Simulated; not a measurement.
**C₃H₄AlFO: density, localisation and related maps**

The calculation's input:

```
crystal:
  periodic: [false, false, false]
  atoms:
    - { symbol: F, position_ang: [-2.5909, -0.2909, 1.3192] }
    - { symbol: Al, position_ang: [-0.8558, -0.1089, 1.1394] }
    - { symbol: C, position_ang: [0.0949, -1.3512, 0.023] }
    - { symbol: C, position_ang: [1.0012, -0.689, -0.7975] }
    - { symbol: O, position_ang: [0.9157, 0.6898, -0.7763] }
    - { symbol: C, position_ang: [0.0112, 1.3693, 0.1243] }
    - { symbol: H, position_ang: [0.0665, -2.4288, 0.0501] }
    - { symbol: H, position_ang: [1.604, -1.2119, -1.4952] }
    - { symbol: H, position_ang: [-0.7384, 1.9416, -0.4125] }
    - { symbol: H, position_ang: [0.5749, 2.0289, 0.8284] }
basis:
  gaussian: { orbitals: "6-31G*" }
hamiltonian:
  xc: pbe
  dispersion: d4
relax:
  f_tol: 0.02
  max_steps: 50
output:
  orbitals: {}
```

Launched as:

```sh
dft run input.yaml --threads 2 --pin off --max-ram 3072MiB --backend cpu --events-out ev --progress --plain --runs-dir out
```

The fields are those of the run's last geometry, not of the input's.

All numbers below come from RKS PBE-D4/6-31G*.

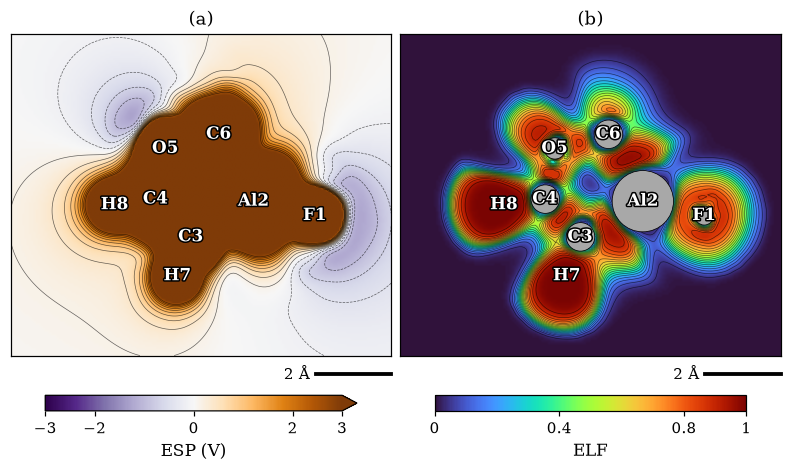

Figure 1. (a) molecular electrostatic potential; (b) electron localisation function on the plane of atoms C4, O5 and C6. Grey discs cover the atomic cores in the ELF map.

### Interpret the plot.

The section cuts through F, Al, C, O and H sites. C–O (1.36 Å): the ELF peaks at about 0.85 between the atoms: a polar covalent bond. C–C (1.37 Å): the ELF peaks at about 0.90 between the atoms: localised, covalent bonding. Al–F (1.67 Å): the ELF peaks at about 0.85 in the valence shell of F, 0.5 Å from its nucleus, and is about 0.35 at the midpoint. C–Al (1.90 Å): the ELF peaks at about 0.90 between the atoms, as expected for a shared but strongly polarised pair. C–H (1.09 Å): the ELF climbs to about 1 towards the hydrogen, as it does in any bond to H (a covalent bond by its length). The ELF also peaks beside F1 and O5, away from the bonds: lone-pair regions. In this plane, outside the dense part of the molecule, the potential is most negative (−1.3 V) near O5.

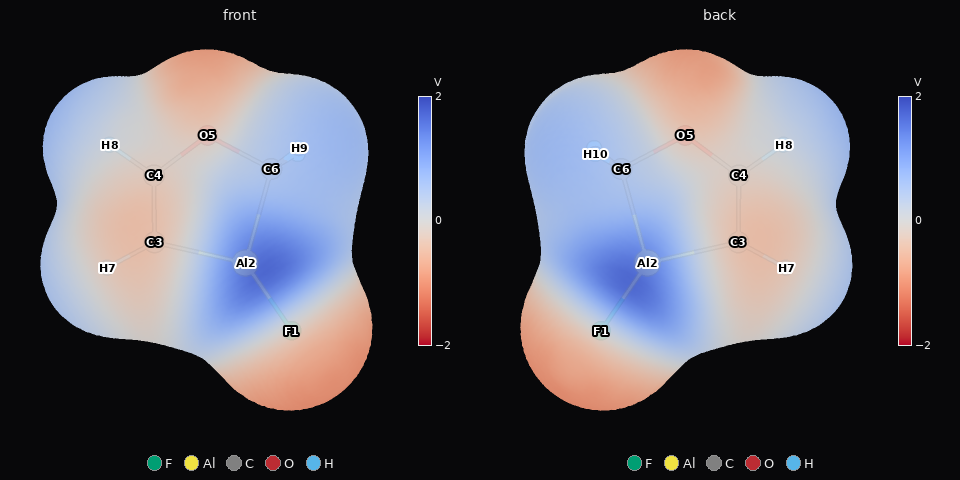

Figure 2. The electrostatic potential painted on the density surface at 0.001 e/bohr³, seen from the front and from behind; the colour scale runs from red (negative) to blue (positive).

### Which sites attract a positive test charge, and which a negative one?

A positive charge is drawn to the negative regions and a negative charge to the positive ones. The most negative region (about −1.0 V, or −23 kcal/mol for a unit charge) lies over F1, the most positive (about +1.6 V, or +37 kcal/mol for a unit charge) over Al2.

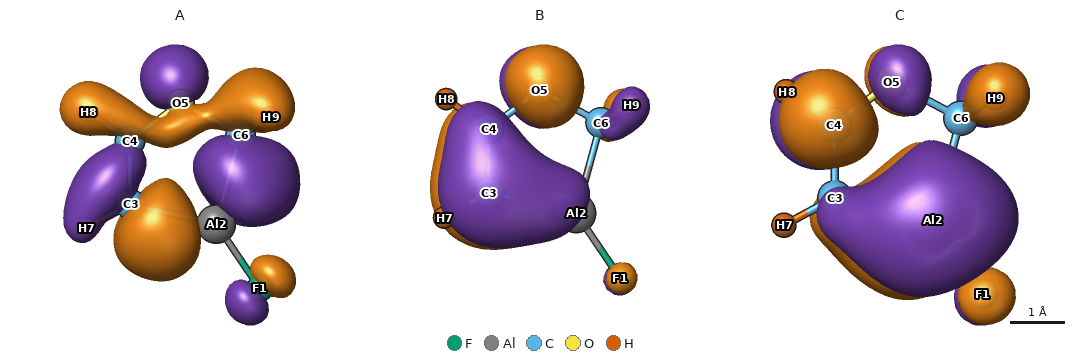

Figure 3. Three frontier orbitals at ±0.08 Å⁻³ᐟ² (orange and purple are the two phases), in no order.

### Which picture is the HOMO−1, the HOMO and the LUMO?

A is the HOMO−1 (−6.25 eV). It lies mainly on C6 (about 30 %), C3 (about 20 %), Al2 (about 15 %), O5 (about 15 %) and C4 (about 5 %). B is the HOMO (−5.50 eV). By Hirshfeld shares it lies mainly on C3 (about 35 %), O5 (about 30 %) and C4 (about 15 %). C is the LUMO (−1.36 eV). By Hirshfeld shares it lies mainly on Al2 (about 45 %), C4 (about 20 %), C3 (about 10 %) and O5 (about 5 %).

### What is the HOMO–LUMO gap?

4.14 eV between the orbital energies.

Cost: the PBE-D4/6-31G* relaxation behind this (10 atoms in its input) took 26 s on 2 threads of AMD EPYC 7R13 (Zen 3), with a peak memory of 0.19 GiB. The host was shared, and the program was a development build.
